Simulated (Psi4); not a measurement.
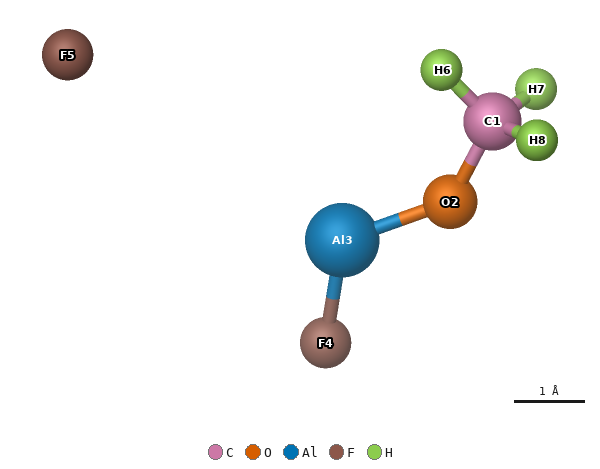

Fig. 1: The structure as given in the input (ball-and-stick view, seen at a tilt; atoms are numbered from 1 in the order of the input). Sticks mark near contacts.

# Run report: CH₃AlF₂O, single-point calculation (part 1 of 2)

CH₃AlF₂O, computed with MP2/def2-SVP, UHF (Psi4 1.11).

The program's output
```
Psi4 1.11 release

   => Loading Basis Set <=

    Name: DEF2-SVP
    Role: ORBITAL
    Keyword: BASIS

         ---------------------------------------------------------
                                   SCF
                              UHF Reference
                        1 Threads,   1525 MiB Core
         ---------------------------------------------------------

  ==> Geometry <==

    Molecular point group: c1
    Full point group: C1

    Geometry (in Angstrom), charge = 0, multiplicity = 1:

       Center              X                  Y                   Z               Mass
    ------------   -----------------  -----------------  -----------------  -----------------
         C            0.000316002487     1.627200845839    -2.112797003885    12.000000000000
         O            0.000316002487     1.627200845839    -0.711372003885    15.994914619570
         AL           0.000316002487     0.491377812674     0.501203253308    26.981538530000
         F            0.001439906063     0.976331581600     2.061470768082    18.998403162730
         F           -0.002424075559    -4.332928049198    -0.442285979847    18.998403162730
         H            0.000008435281     0.615006574320    -2.531428218570     1.007825032230
         H            0.886374058765     2.152090140439    -2.481476046738     1.007825032230
         H           -0.885067828380     2.152898972863    -2.481711902437     1.007825032230

  Running in c1 symmetry.

  Rotational constants: A =      0.09741  B =      0.03610  C =      0.02647 [cm^-1]
  Rotational constants: A =   2920.29461  B =   1082.13836  C =    793.48099 [MHz]
  Nuclear repulsion =  181.903182713529645

  Charge       = 0
  Multiplicity = 1
  Electrons    = 48
  Nalpha       = 24
  Nbeta        = 24

  ==> Algorithm <==

  SCF Algorithm Type is DF.
  DIIS enabled.
  MOM disabled.
  Fractional occupation disabled.
  Guess Type is SAD.
  Energy threshold   = 1.00e-06
  Density threshold  = 1.00e-06
  Integral threshold = 1.00e-12

  ==> Primary Basis <==

  Basis Set: DEF2-SVP
    Blend: DEF2-SVP
    Number of shells: 41
    Number of basis functions: 89
    Number of Cartesian functions: 94
    Spherical Harmonics?: true
    Max angular momentum: 2

   => Loading Basis Set <=

    Name: (DEF2-SVP AUX)
    Role: JKFIT
    Keyword: DF_BASIS_SCF

  ==> Integral Setup <==

  DFHelper Memory: AOs need 0.026 GiB; user supplied 1.118 GiB.
  SCF_SUBTYPE=INCORE selected. In-core MEM_DF algorithm will be used.
  Using in-core AOs.

  ==> MemDFJK: Density-Fitted J/K Matrices <==

    J tasked:                   Yes
    K tasked:                   Yes
    wK tasked:                   No
    Memory [MiB]:              1144
    Algorithm:                 Core
    Schwarz Cutoff:           1E-12
    Mask sparsity (%):      21.3104
    Fitting Condition:        1E-10

   => Auxiliary Basis Set <=

  Basis Set: (DEF2-SVP AUX)
    Blend: DEF2-UNIVERSAL-JKFIT
    Number of shells: 156
    Number of basis functions: 488
    Number of Cartesian functions: 583
    Spherical Harmonics?: true
    Max angular momentum: 4

  Minimum eigenvalue in the overlap matrix is 1.1513900725E-02.
  Reciprocal condition number of the overlap matrix is 2.2351507213E-03.
    Using symmetric orthogonalization.

  ==> Pre-Iterations <==

  SCF Guess: Superposition of Atomic Densities via on-the-fly atomic UHF (no occupation information).

   -------------------------
    Irrep   Nso     Nmo
   -------------------------
     A         89      89
   -------------------------
    Total      89      89
   -------------------------

  ==> Iterations <==

                           Total Energy        Delta E     RMS |[F,P]|

   @DF-UHF iter SAD:  -553.17706487353439   -5.53177e+02   0.00000e+00
  Mixing beta HOMO/LUMO orbitals (24,25)
   @DF-UHF iter   1:  -554.54989376220442   -1.37283e+00   8.33548e-03 ADIIS/DIIS
   @DF-UHF iter   2:  -553.80754633001118    7.42347e-01   1.45373e-02 ADIIS/DIIS
   @DF-UHF iter   3:  -554.01571959077955   -2.08173e-01   1.64559e-02 ADIIS/DIIS
   @DF-UHF iter   4:  -554.68382085310463   -6.68101e-01   5.43674e-03 ADIIS/DIIS
   @DF-UHF iter   5:  -554.75972502557659   -7.59042e-02   1.63539e-03 ADIIS/DIIS
   @DF-UHF iter   6:  -554.76949592104620   -9.77090e-03   6.75253e-04 ADIIS/DIIS
   @DF-UHF iter   7:  -554.77580759522289   -6.31167e-03   3.06309e-04 ADIIS/DIIS
   @DF-UHF iter   8:  -554.77989475910351   -4.08716e-03   3.20461e-04 ADIIS/DIIS
   @DF-UHF iter   9:  -554.78317283618890   -3.27808e-03   2.37710e-04 ADIIS/DIIS
   @DF-UHF iter  10:  -554.78471015228524   -1.53732e-03   5.53947e-04 ADIIS/DIIS
   @DF-UHF iter  11:  -554.78470398181298    6.17047e-06   4.96209e-04 ADIIS/DIIS
   @DF-UHF iter  12:  -554.78550355973016   -7.99578e-04   5.22701e-05 DIIS
   @DF-UHF iter  13:  -554.78552159050048   -1.80308e-05   4.39782e-05 DIIS
   @DF-UHF iter  14:  -554.78553523427126   -1.36438e-05   2.80942e-05 DIIS
   @DF-UHF iter  15:  -554.78553046558670    4.76868e-06   2.94534e-05 DIIS
   @DF-UHF iter  16:  -554.78553193194296   -1.46636e-06   2.50684e-05 DIIS
   @DF-UHF iter  17:  -554.78553338904101   -1.45710e-06   1.95658e-05 DIIS
   @DF-UHF iter  18:  -554.78553173264118    1.65640e-06   1.44405e-05 DIIS
   @DF-UHF iter  19:  -554.78552391429787    7.81834e-06   1.01220e-05 DIIS
   @DF-UHF iter  20:  -554.78551158900837    1.23253e-05   7.66299e-06 DIIS
   @DF-UHF iter  21:  -554.78550852294313    3.06607e-06   4.72303e-06 DIIS
   @DF-UHF iter  22:  -554.78550861603730   -9.30942e-08   1.14852e-06 DIIS
   @DF-UHF iter  23:  -554.78550862574036   -9.70306e-09   3.10862e-07 DIIS
  Energy and wave function converged.

    Negative totally symmetric eigenvalue detected: -0.252349
    Wavefunction unstable!
    Lowest UHF->UHF stability eigenvalues:
       A -0.252349

    Rotating orbitals by 0.5 * pi / 2 radians along unstable eigenvector.
    Running SCF again with the rotated orbitals.
   @DF-UHF iter  24:  -554.54794196125715   -5.54548e+02   7.49426e-03 ADIIS/DIIS
   @DF-UHF iter  25:  -554.51645284843778    3.14891e-02   9.77379e-03 ADIIS/DIIS
   @DF-UHF iter  26:  -554.92598600898873   -4.09533e-01   1.73771e-03 ADIIS/DIIS
   @DF-UHF iter  27:  -554.94913259106795   -2.31466e-02   1.05532e-03 ADIIS/DIIS
   @DF-UHF iter  28:  -554.95436028072061   -5.22769e-03   3.83224e-04 ADIIS/DIIS
   @DF-UHF iter  29:  -554.95489952957087   -5.39249e-04   8.96152e-05 DIIS
   @DF-UHF iter  30:  -554.95493601813780   -3.64886e-05   3.12676e-05 DIIS
   @DF-UHF iter  31:  -554.95494350944091   -7.49130e-06   7.34844e-06 DIIS
   @DF-UHF iter  32:  -554.95494419907629   -6.89635e-07   3.66775e-06 DIIS
   @DF-UHF iter  33:  -554.95494438443063   -1.85354e-07   1.83069e-06 DIIS
   @DF-UHF iter  34:  -554.95494443285565   -4.84250e-08   8.22234e-07 DIIS
    Negative totally symmetric eigenvalue detected: -0.000022
    Wavefunction unstable!
    Lowest UHF->UHF stability eigenvalues:
       A -0.000022

    Rotating orbitals by 0.5 * pi / 2 radians along unstable eigenvector.
    Running SCF again with the rotated orbitals.
   @DF-UHF iter  35:  -554.92116304188085   -5.54921e+02   4.02746e-03 ADIIS/DIIS
   @DF-UHF iter  36:  -554.95324710898751   -3.20841e-02   7.89261e-04 ADIIS/DIIS
   @DF-UHF iter  37:  -554.95491046224458   -1.66335e-03   8.66830e-05 DIIS
   @DF-UHF iter  38:  -554.95495366406817   -4.32018e-05   1.71379e-05 DIIS
   @DF-UHF iter  39:  -554.95495546425639   -1.80019e-06   2.97669e-06 DIIS
   @DF-UHF iter  40:  -554.95495551368867   -4.94323e-08   1.26713e-06 DIIS
   @DF-UHF iter  41:  -554.95495553961064   -2.59220e-08   6.12593e-07 DIIS
    Negative totally symmetric eigenvalue detected: -0.000038
    Wavefunction unstable!
    Lowest UHF->UHF stability eigenvalues:
       A -0.000038

    Negative eigenvalue similar to previous one, wavefunction
    likely to be in the same minimum.
    Modifying FOLLOW_STEP_SCALE to 0.7.
    Rotating orbitals by 0.7 * pi / 2 radians along unstable eigenvector.
    Running SCF again with the rotated orbitals.
   @DF-UHF iter  42:  -554.88107797047655   -5.54881e+02   5.94168e-03 ADIIS/DIIS
   @DF-UHF iter  43:  -554.95096271775913   -6.98847e-02   1.21535e-03 ADIIS/DIIS
   @DF-UHF iter  44:  -554.95487277795883   -3.91006e-03   1.33944e-04 ADIIS/DIIS
   @DF-UHF iter  45:  -554.95497460173613   -1.01824e-04   3.05397e-05 DIIS
   @DF-UHF iter  46:  -554.95497979935476   -5.19762e-06   7.45802e-06 DIIS
   @DF-UHF iter  47:  -554.95498003093223   -2.31577e-07   2.35177e-06 DIIS
   @DF-UHF iter  48:  -554.95498008490938   -5.39771e-08   4.94895e-07 DIIS
    Wavefunction stable under totally symmetric rotations.
    Lowest totally symmetric eigenvalue: 0.000014
    Lowest UHF->UHF stability eigenvalues:
       A 0.000014

    Stability analysis over.

  ==> Post-Iterations <==

   @Spin Contamination Metric:   1.004344991E+00
   @S^2 Expected:                0.000000000E+00
   @S^2 Observed:                1.004344991E+00
   @S   Expected:                0.000000000E+00
   @S   Observed:                0.000000000E+00

    Orbital Energies [Eh]
    ---------------------

    Alpha Occupied:

       1A    -58.479874     2A    -26.396917     3A    -26.233985
       4A    -20.531354     5A    -11.287395     6A     -4.910289
       7A     -3.231790     8A     -3.231539     9A     -3.226052
      10A     -1.636387    11A     -1.499586    12A     -1.309820
      13A     -0.911422    14A     -0.837816    15A     -0.728043
      16A     -0.727989    17A     -0.669536    18A     -0.639717
      19A     -0.626049    20A     -0.621094    21A     -0.613132
      22A     -0.602935    23A     -0.462486    24A     -0.453220

    Alpha Virtual:

      25A      0.026202    26A      0.114833    27A      0.172224
      28A      0.181100    29A      0.231131    30A      0.265749
      31A      0.275199    32A      0.321274    33A      0.367022
      34A      0.480450    35A      0.531418    36A      0.618075
      37A      0.633117    38A      0.641057    39A      0.663092
      40A      0.676610    41A      0.711427    42A      0.828744
      43A      0.864266    44A      0.875550    45A      0.901601
      46A      0.931037    47A      1.035767    48A      1.134273
      49A      1.265345    50A      1.272272    51A      1.313880
      52A      1.329546    53A      1.381261    54A      1.384473
      55A      1.439843    56A      1.584662    57A      1.598486
      58A      1.623967    59A      1.635300    60A      1.747595
      61A      1.796044    62A      1.822982    63A      2.001202
      64A      2.028939    65A      2.063778    66A      2.128408
      67A      2.168901    68A      2.298933    69A      2.535743
      70A      2.634018    71A      2.649990    72A      3.015131
      73A      3.022218    74A      3.145718    75A      3.217974
      76A      3.232345    77A      3.308241    78A      3.331141
      79A      3.331162    80A      3.404011    81A      3.404050
      82A      3.406200    83A      3.483791    84A      3.498766
      85A      3.557155    86A      3.574379    87A      3.629235
      88A      3.749790    89A      3.938938

    Beta Occupied:

       1A    -58.485327     2A    -26.347394     3A    -26.236710
       4A    -20.534679     5A    -11.287336     6A     -4.920958
       7A     -3.239152     8A     -3.235912     9A     -3.235468
      10A     -1.507654    11A     -1.444988    12A     -1.317986
      13A     -0.914538    14A     -0.683274    15A     -0.677189
      16A     -0.677176    17A     -0.653273    18A     -0.628030
      19A     -0.625852    20A     -0.613156    21A     -0.605776
      22A     -0.475878    23A     -0.452731    24A     -0.328904

    Beta Virtual:

      25A      0.068692    26A      0.078780    27A      0.148922
      28A      0.161787    29A      0.212027    30A      0.259646
      31A      0.265167    32A      0.278919    33A      0.362811
      34A      0.452557    35A      0.506685    36A      0.575727
      37A      0.610103    38A      0.610790    39A      0.653835
      40A      0.655529    41A      0.698642    42A      0.824534
      43A      0.862243    44A      0.873087    45A      0.901020
      46A      0.920215    47A      1.022163    48A      1.127738
      49A      1.264823    50A      1.317953    51A      1.326048
      52A      1.405807    53A      1.408559    54A      1.437564
      55A      1.537385    56A      1.583000    57A      1.594957
      58A      1.623186    59A      1.630477    60A      1.741419
      61A      1.796084    62A      1.819980    63A      2.001096
      64A      2.028307    65A      2.059664    66A      2.125535
      67A      2.169026    68A      2.297711    69A      2.535280
      70A      2.633515    71A      2.649260    72A      3.014667
      73A      3.018675    74A      3.141533    75A      3.217313
      76A      3.230679    77A      3.405638    78A      3.419736
      79A      3.419773    80A      3.462487    81A      3.462501
      82A      3.478576    83A      3.481520    84A      3.497776
      85A      3.553649    86A      3.570636    87A      3.622202
      88A      3.747064    89A      3.933327

    Final Occupation by Irrep:
              A
    DOCC [    24 ]
    SOCC [     0 ]
    NA   [    24 ]
    NB   [    24 ]

  @DF-UHF Final Energy:  -554.95498008490938

   => Energetics <=

    Nuclear Repulsion Energy =            181.9031827135296453
    One-Electron Energy =               -1134.7186075416550466
    Two-Electron Energy =                 397.8604447432160214
    Total Energy =                       -554.9549800849093799

  UHF NO Occupations:
  HONO-2 :   22  A 1.9995270
  HONO-1 :   23  A 1.9990444
  HONO-0 :   24  A 1.0098047
  LUNO+0 :   25  A 0.9901953
  LUNO+1 :   26  A 0.0009556
  LUNO+2 :   27  A 0.0004730
  LUNO+3 :   28  A 0.0003745

Computation Completed

Properties will be evaluated at   0.000000,   0.000000,   0.000000 [a0]

Properties computed using the SCF density matrix

 Multipole Moments:

 ------------------------------------------------------------------------------------
     Multipole            Electronic (a.u.)      Nuclear  (a.u.)        Total (a.u.)
 ------------------------------------------------------------------------------------

 L = 1.  Multiply by 2.5417464519 to convert [e a0] to [Debye]
 Dipole X            :         -0.0049557            0.0018693           -0.0030864
 Dipole Y            :         -7.8814225            7.3309107           -0.5505118
 Dipole Z            :          8.0110670           -9.0216826           -1.0106156
 Magnitude           :                                                    1.1508330

 ------------------------------------------------------------------------------------

	total time  =         13 seconds =       0.22 minutes

    SCF Algorithm Type (re)set to DF.

   => Loading Basis Set <=

    Name: DEF2-SVP
    Role: ORBITAL
    Keyword: BASIS
```

The Psi4 run behind this (8 atoms in its input) needed 20 s (wall time) on one thread of AMD EPYC 7R43 (Zen 3). Command: `psi4 -i ch3alf2o.inp -o ch3alf2o.out -n 1`. The host was shared, so the time is rough.
